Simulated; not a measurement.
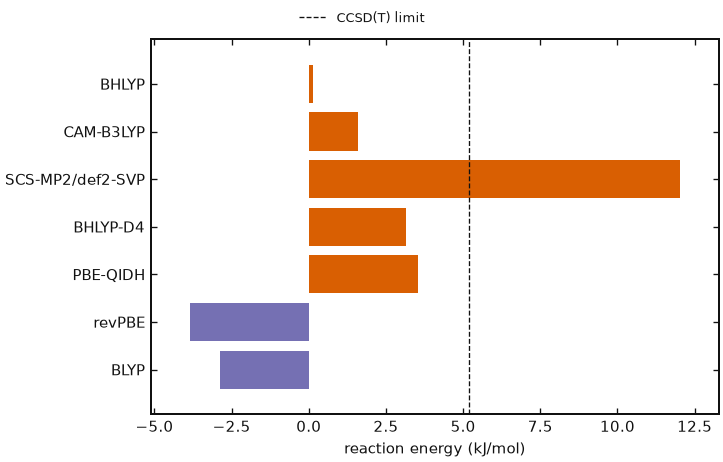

Electronic reaction energy of C₄H₆F₄ (CC(F)(CF)C(F)F) → C₄H₆F₄ (FCC(F)CC(F)F) (SMILES in brackets) at several levels (functionals in def2-TZVPP unless a basis is named), isolated molecules at PBE0-D4 triple-zeta geometries, minima by their frequencies, no zero-point or thermal terms. The line is frozen-core CCSD(T) at the basis limit (MP2 extrapolated from triple and quadruple zeta, plus CCSD(T) less MP2 in a smaller set). PBE-QIDH holds a correlation term that converges slowly with the basis, so part of the distance to the limit is basis error. No dispersion term is added to BHLYP, CAM-B3LYP, PBE-QIDH, revPBE and BLYP. The distance of SCS-MP2/def2-SVP to the limit includes basis error.

> Which level comes closest to the line (CCSD(T) limit), and which misses most?

Closest PBE-QIDH (3.6 kJ/mol), against 5.2 kJ/mol; farthest revPBE (−3.8 kJ/mol).

> What do zero-point energy and temperature add?

Zero-point change 2.8 kJ/mol; at 298.15 K and 1 bar the CCSD(T) limit plus thermal terms gives an enthalpy of reaction of 7.7 and a free energy of 5.3 kJ/mol (harmonic PBE0-D4 modes, ideal gas).

Known limits of this run: one conformer of each flexible molecule.
